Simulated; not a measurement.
# CsLi3O8: a trial structure relaxed, part 3 of 3

Where does this trial cell of CsLi3O8 go when cell and atoms are let free?

DFT PBE, scalar-relativistic, plane waves, PAW. The steps go on from the part before.

**5. Relaxation on the finer mesh**

The end of the coarse run is made exact in the group found at a tolerance of 0.06 Å and reduced to its primitive cell.

The input, input.yaml:

```yaml
crystal:
  lattice:
    - [5.5060010489, 0.0, 0.0]
    - [0.0, 5.5060010489, 0.0]
    - [0.0, 0.0, 5.5060010489]
  atoms:
    - { symbol: Cs, position: [0.0, 0.0, 0.0] }
    - { symbol: Li, position: [0.5, 0.5, 0.0] }
    - { symbol: Li, position: [0.5, 0.0, 0.5] }
    - { symbol: Li, position: [0.0, 0.5, 0.5] }
    - { symbol: O, position: [0.300808449, 0.300808449, 0.300808449], spin: 1.5 }
    - { symbol: O, position: [0.699191551, 0.699191551, 0.300808449], spin: 1.5 }
    - { symbol: O, position: [0.699191551, 0.300808449, 0.699191551], spin: 1.5 }
    - { symbol: O, position: [0.300808449, 0.699191551, 0.699191551], spin: 1.5 }
    - { symbol: O, position: [0.699191551, 0.699191551, 0.699191551], spin: 1.5 }
    - { symbol: O, position: [0.300808449, 0.300808449, 0.699191551], spin: 1.5 }
    - { symbol: O, position: [0.300808449, 0.699191551, 0.300808449], spin: 1.5 }
    - { symbol: O, position: [0.699191551, 0.300808449, 0.300808449], spin: 1.5 }
basis:
  ecutwfc: 420
kpoints:
  mp_grid: { grid: [8, 8, 8] }
hamiltonian:
  xc: pbe
scf:
  occupations: { method: gaussian, width: 0.01 }
output:
  forces: true
  stress: true
  eigenvalues: true
  populations: true
  write_density: true
  write_potential: true
  elf: true
  volumetric_format: npy
magnetization:
  spin_polarized: true
relax:
  adjacent_minimum: "off"
  f_tol: 0.01
  max_steps: 80
  cell: { stress_tol: 0.05 }
```

Run with:

```bash
> dft run input.yaml --threads 1 --pin off --max-ram 2048MiB --backend cpu --events-out ev --progress --plain --runs-dir out
```

The log of the run:

```text
Warning: RAYON_NUM_THREADS=1 ignored (pool sized by the plan → 1); use --threads N
Engine: dft, x86_64-unknown-linux-gnu
Pseudopotentials: kind: paw
Pseudopotential: Cs, paw, valence charge 9, recommended cutoff 420 eV (normal), Cs.paw
Pseudopotential: Li, paw, valence charge 3, recommended cutoff 420 eV (normal), Li.paw
Pseudopotential: O, paw, valence charge 6, recommended cutoff 420 eV (normal), O.paw
Functional definition: PBE
  parameter kappa = 0.804
  parameter beta = 0.06672455060314922
  exchange = pbe_x(kappa = kappa, mu = beta*pi^2/3)
  correlation = pbe_c(beta = beta)
Crystal: 12 atoms, lattice volume = 166.920 Å³
Basis set: ecut = 420 eV, 3239 PW (Γ), exchange–correlation on 80×80×80 points (8 copies of the dense FFT grid, shifted against one another)
Bands: 51, of which v1, the nominal top of the filled ones, is band 33 counted from 1 (32 counted from 0)
Symmetry: 48 space group operations
Space group: Pm-3m (ITA 221), of the structure as read, at distance tolerance 5.5e-5 Å
Magnetic group: BNS 221.92 (UNI 1594), of the structure as read, at distance tolerance 5.5e-5 Å
k-points: 35 of 512
Non-local potential: Cs, projectors of the file, l = 0: 3, l = 1: 2, l = 2: 2, l = 3: 2
Non-local potential: Li, projectors of the file, l = 0: 3, l = 1: 2, l = 2: 1
Non-local potential: O, projectors of the file, l = 0: 2, l = 1: 2, l = 2: 1
PAW form: soft (Blöchl's): semilocal exchange-correlation on the pseudo side does not see the compensation charge
PAW one-centre angular grid: Cs, 194 points (default); XC on 64 Gauss nodes
PAW one-centre angular grid: Li, 110 points (default); XC on 64 Gauss nodes
PAW one-centre angular grid: O, 110 points (default); XC on 64 Gauss nodes
Initial density: superposition of atomic densities (chi_scale 0.1, normalization cell, long waves kept (reshape's long-wave potential 0.02 eV rms))
Starting moments: Σ|m| = 12 μB on 8 of 12 sites
Initial wavefunctions: pseudopotential atomic-orbital guess
Functional: x = pbe(κ = 0.804, μ = 0.2195149727645171), c = pbe(β = 0.06672455060314922)
SCF iter   1: F=—  HF=-10806.058983 eV  |F-HF|=—  |Δ(HF+E_count)|=         —  Δρ=3.70e-2 (↑2.10e-2 ↓3.70e-2)  dr2=7.03e0  dr2_m=4.72e-1  M=11.697 μB ∫|m|=11.711 μB  β_m=1.00  ethr=3.10e-3  ⟨swp⟩=8.6  Hψ=16716  notcnv=0  defer=88
preconditioner: auto → Kerker (q_TF=auto, 2.337 Å⁻¹)  [metal: Δε(μ)=0.002 eV  Ē_g=12.713 eV  σ=0.010 eV  W_gap=0.13  n_scr=32 (ndim 8)  ℏωp=21.9 eV  f_vac=0.002  D(μ)=8.90/eV (n_scr^D=80)]
spin=Collinear: Kerker preconditioning applied to the charge; magnetization (m = ρ↑ − ρ↓) channel mixes plain (no charge-response kernel on spin).
SCF iter   2: F=—  HF=-10805.387189 eV  |F-HF|=—  |Δ(HF+E_count)|=   6.72e-1  Δρ=2.05e-2 (↑1.48e-2 ↓2.05e-2)  dr2=4.25e0  dr2_m=5.75e-2  M=11.960 μB ∫|m|=12.018 μB  β_m=1.00  ethr=3.10e-3  ⟨swp⟩=2.8  Hψ=6652  notcnv=0  defer=583
SCF iter   3: F=—  HF=-10804.166806 eV  |F-HF|=—  |Δ(HF+E_count)|=    1.22e0  Δρ=1.07e-2 (↑1.07e-2 ↓6.73e-3)  dr2=8.11e-1  dr2_m=1.41e-2  M=12.000 μB ∫|m|=12.085 μB  β_m=1.00  ethr=3.10e-3  ⟨swp⟩=2.7  Hψ=6033  notcnv=0  defer=583
SCF iter   4: F=—  HF=-10803.966962 eV  |F-HF|=—  |Δ(HF+E_count)|=   2.00e-1  Δρ=4.62e-3 (↑4.62e-3 ↓4.09e-3)  dr2=1.59e-1  dr2_m=1.41e-3  M=12.000 μB ∫|m|=12.091 μB  β_m=1.00  ethr=1.23e-3  ⟨swp⟩=2.6  Hψ=6014  notcnv=0  defer=578
SCF iter   5: F=—  HF=-10804.006303 eV  |F-HF|=—  |Δ(HF+E_count)|=   3.93e-2  Δρ=3.61e-3 (↑3.61e-3 ↓3.16e-3)  dr2=6.74e-2  dr2_m=5.45e-4  M=12.000 μB ∫|m|=12.094 μB  β_m=1.00  ethr=2.40e-4  ⟨swp⟩=2.8  Hψ=5741  notcnv=0  defer=578
SCF iter   6: F=—  HF=-10804.047002 eV  |F-HF|=—  |Δ(HF+E_count)|=   4.07e-2  Δρ=1.30e-3 (↑1.21e-3 ↓1.30e-3)  dr2=8.42e-3  dr2_m=2.68e-4  M=12.000 μB ∫|m|=12.095 μB  β_m=0.30  ethr=1.02e-4  ⟨swp⟩=2.6  Hψ=5681  notcnv=0  defer=578
Mixer restart at iter 6: flushing history
spin-set hold released at iteration 6 (site moments contracting): the magnetisation degrees of freedom join the quasi-Newton model from the next iteration; the mixer history was flushed
SCF iter   7: F=—  HF=-10804.063201 eV  |F-HF|=—  |Δ(HF+E_count)|=   1.62e-2  Δρ=1.04e-3 (↑9.21e-4 ↓1.04e-3)  dr2=5.72e-3  dr2_m=2.49e-4  M=12.000 μB ∫|m|=12.095 μB  β_m=0.65  ethr=1.28e-5  ⟨swp⟩=2.1  Hψ=4486  notcnv=0  defer=574
SCF iter   8: F=—  HF=-10804.080348 eV  |F-HF|=—  |Δ(HF+E_count)|=   1.71e-2  Δρ=4.02e-4 (↑2.25e-4 ↓4.02e-4)  dr2=8.93e-4  dr2_m=6.24e-5  M=12.000 μB ∫|m|=12.098 μB  β_m=0.82  ethr=8.67e-6  ⟨swp⟩=2.5  Hψ=5847  notcnv=0  defer=574
SCF iter   9: F=—  HF=-10804.080509 eV  |F-HF|=—  |Δ(HF+E_count)|=   1.61e-4  Δρ=1.12e-4 (↑1.12e-4 ↓1.12e-4)  dr2=2.18e-4  dr2_m=1.27e-6  M=12.000 μB ∫|m|=12.098 μB  β_m=0.91  ethr=1.35e-6  ⟨swp⟩=2.9  Hψ=5462  notcnv=0  defer=574
SCF iter  10: F=—  HF=-10804.080502 eV  |F-HF|=—  |Δ(HF+E_count)|=   7.38e-6  Δρ=6.40e-5 (↑6.40e-5 ↓4.90e-5)  dr2=4.19e-5  dr2_m=1.79e-6  M=12.000 μB ∫|m|=12.098 μB  β_m=0.96  ethr=3.30e-7  ⟨swp⟩=2.2  Hψ=4707  notcnv=0  defer=574
SCF iter  11: F=—  HF=-10804.080764 eV  |F-HF|=—  |Δ(HF+E_count)|=   2.62e-4  Δρ=2.91e-5 (↑2.57e-5 ↓2.91e-5)  dr2=7.06e-6  dr2_m=1.68e-7  M=12.000 μB ∫|m|=12.098 μB  β_m=0.98  ethr=6.35e-8  ⟨swp⟩=2.0  Hψ=4809  notcnv=0  defer=574
SCF iter  12: F=—  HF=-10804.080766 eV  |F-HF|=—  |Δ(HF+E_count)|=   2.29e-6  Δρ=4.69e-6 (↑4.03e-6 ↓4.69e-6)  dr2=1.66e-7  dr2_m=5.35e-9  M=12.000 μB ∫|m|=12.098 μB  β_m=0.99  ethr=1.07e-8  ⟨swp⟩=2.0  Hψ=4581  notcnv=0  defer=574
iter 13 did not close the SCF: its close was put off until two iterations running show no level that it waits for move by more than its bar (scf_convergence_deferred on its scf_iter line)
SCF iter  13: F=-10804.080767 eV  HF=-10804.080767 eV  |F-HF|=1.12e-8  |Δ(HF+E_count)|=   2.61e-7  Δρ=1.36e-6 (↑1.24e-6 ↓1.36e-6)  dr2=7.35e-9  dr2_m=8.31e-10  M=12.000 μB ∫|m|=12.098 μB  β_m=0.99  ethr=1.52e-10  ⟨swp⟩=17.8  Hψ=26645  notcnv=0
iter 14 did not close the SCF: its close was put off until two iterations running show no level that it waits for move by more than its bar (scf_convergence_deferred on its scf_iter line)
SCF iter  14: F=-10804.080767 eV  HF=-10804.080767 eV  |F-HF|=1.09e-11  |Δ(HF+E_count)|=   1.31e-8  Δρ=2.67e-7 (↑2.40e-7 ↓2.67e-7)  dr2=6.38e-10  dr2_m=2.29e-11  M=12.000 μB ∫|m|=12.098 μB  β_m=1.00  ethr=1.11e-11  ⟨swp⟩=4.7  Hψ=16610  notcnv=0
SCF iter  15: F=-10804.080767 eV  HF=-10804.080767 eV  |F-HF|=1.46e-11  |Δ(HF+E_count)|=  1.24e-10  Δρ=7.80e-8 (↑6.97e-8 ↓7.80e-8)  dr2=6.55e-11  dr2_m=8.88e-13  M=12.000 μB ∫|m|=12.098 μB  ethr=1.00e-12  ⟨swp⟩=4.3  Hψ=14127  notcnv=0
SCF 1 converged in 15 iterations: F = -10804.080767 eV  dr2 = 6.55e-11
relax step   1: F+E_penalty+E_count = -10804.08076656 eV  Δ(F+E_penalty+E_count) = +0.000e0 eV  max|allowed force component| = 2.359e-2 eV/Å  Δτ_max = 0.0000 Å  P = -0.174 GPa  Ω = 166.920 Å³  (15 SCF iters, accepted)
[... 13 lines left out ...]
relax step   2: F+E_penalty+E_count = -10804.08138565 eV  Δ(F+E_penalty+E_count) = -6.191e-4 eV  max|allowed force component| = 3.923e-4 eV/Å  Δτ_max = 0.0050 Å  P = -0.080 GPa  Ω = 166.966 Å³  energy of the carried Pulay correction = -1.699e-4 eV  (5 SCF iters, dr2 threshold 7.54e-8 eV, accepted)
[... 11 lines left out ...]
relax step   3: F+E_penalty+E_count = -10804.08260204 eV  Δ(F+E_penalty+E_count) = -1.216e-3 eV  max|allowed force component| = 5.673e-5 eV/Å  Δτ_max = 0.0005 Å  P = +0.005 GPa  Ω = 166.657 Å³  energy of the carried Pulay correction = +9.754e-4 eV  (5 SCF iters, dr2 threshold 1.61e-8 eV, accepted)
[... 10 lines left out ...]
relax step   4: F+E_penalty+E_count = -10804.08160026 eV  Δ(F+E_penalty+E_count) = +1.002e-3 eV  max|allowed force component| = 3.499e-5 eV/Å  Δτ_max = 0.0000 Å  P = -0.005 GPa  Ω = 166.657 Å³  stress off target by 5.46e-3 GPa  SCF on the basis re-selected at this cell (its energy is not comparable with the rows above)  (4 SCF iters)
basis re-selected at this cell: Δ(F+E_penalty+E_count) = +1.002e-3 eV, ΔP = -0.011 GPa vs the last step (what re-selecting the basis moved, of the pressure what is left beyond the Pulay correction that the steps carried, after the strain that the cell walked since its last selection, with what the two solves' SCF thresholds leave and, on support functions, any second-order correction that the steps lacked; it is no measure of the basis error at this ecutwfc). This SCF's stress stands 5.46e-3 GPa from its target on what of the cell is left free (relax.cell.stress_tol is 5.00e-2 GPa) and its largest allowed force component is 3.50e-5 eV/Å (relax.f_tol is 1.00e-2 eV/Å): within both
SCF converged after 4 iterations
Magnetization: 12.0000 μB (39.0000 up, 27.0000 down)
Absolute magnetization: 12.0963 μB (∫|ρ↑−ρ↓|, with the PAW one-centre terms)
Spin contamination: 0.0474 ħ² per cell (⟨S²⟩ above its minimum at these occupations)
Per-site moments (μB) at R_I (Å): [(0.12287540607487474, 1.1845380276731277), (0.008164721472436203, 0.9352719874243476), (0.008164721472436524, 0.9352719874243476), (0.008164721472436529, 0.9352719874243476), (1.3622777365952643, 0.9022456178441002), (1.3622777365952634, 0.9022456178441002), (1.3622777365952647, 0.9022456178441002), (1.3622777365952647, 0.9022456178441002), (1.3622777365952643, 0.9022456178441002), (1.3622777365952634, 0.9022456178441002), (1.3622777365952652, 0.9022456178441002), (1.362277736595265, 0.9022456178441002)]
Free energy (F): -10804.081600 eV
Harris-Foulkes:  -10804.081600 eV  (|F-HF|=1.51e-10)
Internal energy: -10804.081600 eV  (E = F + TS)
E sigma→0 (E₀):  -10804.081600 eV
Fermi energy:    2.196844 eV
--- Per-component energies (eV) ---
  E_band       = -525.532839
  E_kinetic    = 1562.128552
  E_local      = -3850.359779  (includes V_loc(G=0)·N_el)
  E_nonlocal   = 325.533500
  E_hartree    = 1337.998773
  E_xc         = -783.188100
  E_vxc        = -902.234427  (∫ρ·V_xc dr)
  E_paw        = -6386.828502  (= ΣΔE_a)
  E_vpaw       = -336.616017  (= ΣTr[D̂ρ^β])
  E_aug_tail   = 0.017825  (compensation charges beyond the density's cutoff)
  E_ewald      = -3009.383869
  E_smearing   = -0.000000  (= −TS)
  E_closure    = -0.000000  (closes the sum)
  Σ components = -10804.081600   (vs F -10804.081600, Δ=0.00e0)
--- Forces (eV/Å), atoms counted from 1 ---
  atom   1  Cs    -0.00000000    -0.00000000    -0.00000000
  atom   2  Li     0.00000000     0.00000000     0.00000000
  atom   3  Li    -0.00000000     0.00000000     0.00000000
  atom   4  Li     0.00000000    -0.00000000     0.00000000
  atom   5  O     -0.00003499    -0.00003499    -0.00003499
  atom   6  O      0.00003499     0.00003499    -0.00003499
  atom   7  O      0.00003499    -0.00003499     0.00003499
  atom   8  O     -0.00003499     0.00003499     0.00003499
  atom   9  O      0.00003499     0.00003499     0.00003499
  atom  10  O     -0.00003499    -0.00003499     0.00003499
  atom  11  O     -0.00003499     0.00003499    -0.00003499
  atom  12  O      0.00003499    -0.00003499    -0.00003499
  max |Σ_I F_I| component: 1.68e-17 eV/Å
--- Stress (GPa, compression-positive) ---
       -0.005461       0.000000       0.000000
        0.000000      -0.005461      -0.000000
        0.000000      -0.000000      -0.005461
  P = ⅓ Tr σ = -0.0055 GPa (-0.055 kbar)
--- Band table (eV; the first three rows and the last of 70) ---
  k-point 0 ↑: bands = ["-41.5199", "-41.5179", "-41.5179", "-17.2794", "-16.3267", "-15.6668", "-15.6668", "-15.6668", "-14.6408", "-14.6408", "-14.6408", "-13.7200", "-4.2377", "-4.2377", "-4.2377", "-2.5929", "-2.5929", "-2.4347", "-1.7162", "-1.7162", "-1.7162", "-0.9489", "-0.9489", "-0.9489", "-0.8630", "-0.8630", "-0.8630", "0.9624", "0.9624", "0.9624", "1.3190", "1.3190", "1.3190", "1.5875", "1.5875", "1.5875", "1.6780", "2.0692", "2.0692", "8.5295", "8.9012", "8.9012", "12.2206", "12.2206", "12.2206", "12.2866", "12.2866", "12.2866", "13.4959", "13.4959", "13.4959"]
[... 3 lines left out ...]
--- Relaxed structure (3 steps of the walk, 3 accepted, 1 SCFs on fresh bases) ---
  F+E_penalty+E_count = -10804.08160026 eV   max|allowed force component| = 3.499e-5 eV/Å   (the final SCF, on the basis selected at the relaxed cell)
  cell:  # Å, volume = 166.6573 Å³
    - [5.5031086451611095, 4.012354050806741e-36, 0.0]
    - [4.012354050806741e-36, 5.5031086451611095, 0.0]
    - [0.0, 0.0, 5.5031086451611095]
  atoms:
    - { symbol: Cs, position: [-1.312752107935173e-20, -2.871645236108168e-20, -1.9691281619027454e-20] }
    - { symbol: Li, position: [0.49999999999999994, 0.49999999999999994, -1.969128161902745e-20] }
    - { symbol: Li, position: [0.49999999999999994, -2.871645236108169e-20, 0.49999999999999994] }
    - { symbol: Li, position: [-1.3127521079351634e-20, 0.49999999999999994, 0.49999999999999994] }
    - { symbol: O, position: [0.3012703142079751, 0.3012703142079751, 0.3012703142079751] }
    - { symbol: O, position: [0.6987296857920248, 0.6987296857920248, 0.3012703142079751] }
    - { symbol: O, position: [0.6987296857920248, 0.3012703142079751, 0.6987296857920248] }
    - { symbol: O, position: [0.3012703142079751, 0.6987296857920248, 0.6987296857920248] }
    - { symbol: O, position: [0.6987296857920248, 0.6987296857920248, 0.6987296857920248] }
    - { symbol: O, position: [0.3012703142079751, 0.3012703142079751, 0.6987296857920248] }
    - { symbol: O, position: [0.3012703142079751, 0.6987296857920248, 0.3012703142079751] }
    - { symbol: O, position: [0.6987296857920248, 0.3012703142079751, 0.3012703142079751] }
--- Löwdin populations: 12 sites ---
  site symbol       q [e]    m [muB]
     0     Cs      8.0088     0.1280
     1     Li      2.2594    -0.0051
     2     Li      2.2594    -0.0051
     3     Li      2.2594    -0.0051
     4      O      6.3712     1.4895
     5      O      6.3712     1.4895
     6      O      6.3712     1.4895
     7      O      6.3712     1.4895
     8      O      6.3712     1.4895
     9      O      6.3712     1.4895
    10      O      6.3712     1.4895
    11      O      6.3712     1.4895
  spilling = 0.003690 (of n_electrons = 66.000000)
```

It took 2.5 min on 1 thread of Intel Xeon Platinum 8488C (Sapphire Rapids), shared host; peak memory 0.79 GiB.

Step by step:

| step | energy from step 1 (eV/cell) | largest force component (eV/Å) | pressure (GPa) | volume (Å³) |
| --- | --- | --- | --- | --- |
| 1 | 0.0000 | 0.0236 | -0.17 | 166.92 |
| 2 | -0.0006 | 0.0004 | -0.08 | 166.97 |
| 3 | -0.0018 | 0.0001 | 0.01 | 166.66 |
| 4 | -0.0008 | 0.0000 | -0.01 | 166.66 |

Step 1 is the start. Step 4 repeats the geometry before it on a plane-wave basis chosen anew for that cell, so its energy need not be comparable with the rows above.

|  | before | after | change |
| --- | --- | --- | --- |
| a (Å) | 5.506 | 5.503 | -0.1 % |
| b (Å) | 5.506 | 5.503 | -0.1 % |
| c (Å) | 5.506 | 5.503 | -0.1 % |
| volume (Å³/atom) | 13.91 | 13.89 | -0.2 % |
| shortest distance (Å) | 2.193 | 2.187 | -0.3 % |
| space group (0.01 Å) | Pm-3m | Pm-3m | same |

Forces and stress were held to the start's 48 operations: a distortion of lower symmetry was not tested.

By site:

```
atom  moment in the atom's sphere (μB)  Löwdin electrons
 Cs1                              0.12              8.01
 Li2                              0.01              2.26
 Li3                              0.01              2.26
 Li4                              0.01              2.26
  O5                              1.36              6.37
  O6                              1.36              6.37
  O7                              1.36              6.37
  O8                              1.36              6.37
  O9                              1.36              6.37
 O10                              1.36              6.37
 O11                              1.36              6.37
 O12                              1.36              6.37
```

The Löwdin counts miss 0.24 of the 66 electrons, which the atomic orbitals do not span, so they are no charges.

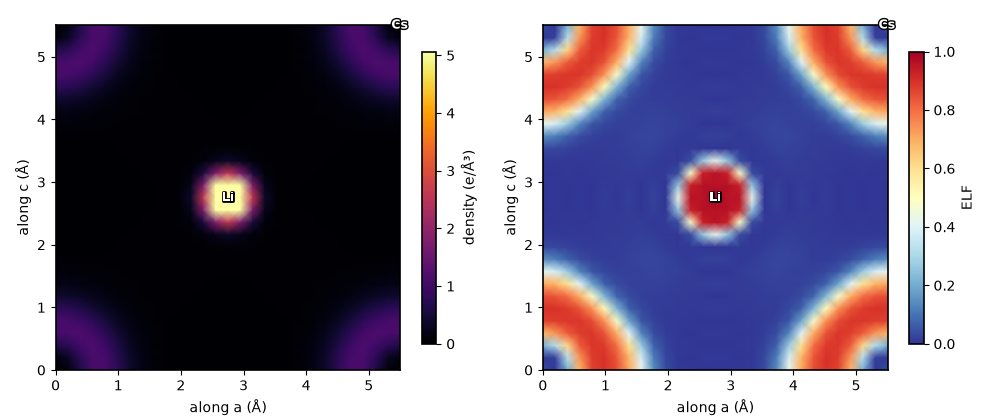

Density (left) and ELF (right) in a lattice plane of the grid's cell (edges 5.50 and 5.50 Å, at 1.000 of the third edge), which holds Cs and Li. Only atoms in the plane are labelled; the density scale stops at 5.07 e/Å³. Both are smooth fields of the valence electrons: close to the nuclei they are not physical.

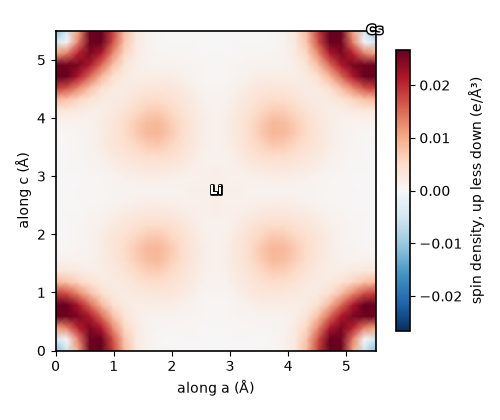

Spin density in a lattice plane of the grid's cell (edges 5.50 and 5.50 Å, at 1.000 of the third edge), which holds Cs and Li.

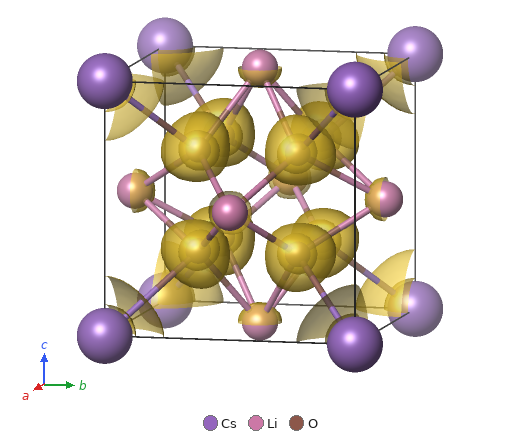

Surface of ELF = 0.79, drawn in one cell.

The highest ELF values outside the cores: 0.85 in the shell around O, 0.6 Å from O.

**6. Results**

What follows sums up all 3 parts. Changes of volume or cell count from the first structure of part 1.

| quantity | value |
| --- | --- |
| symmetry at the end (tolerance 0.02 Å) | space group Pm-3m (No. 221) |
| conventional cell | a = 5.503 Å, b = 5.503 Å, c = 5.503 Å, α = 90.00°, β = 90.00°, γ = 90.00° |
| volume | 13.89 Å³/atom |
| energy over the elements (uncorrected; H, N, O, F and Cl as molecules) | +0.04 eV/atom |
| gap on the mesh | 0.26 eV |
| total moment | 12.00 μB/cell |

**Reading.** The space group Pm-3m (No. 221) is kept, and the volume per atom shrinks by 6.3 % from the first guess. The formation energy of this structure is too near zero to say whether it is bound against the elements. No finished test with a distortion of lower symmetry is shown, so the end may be a saddle point. Other magnetic orders were not searched.
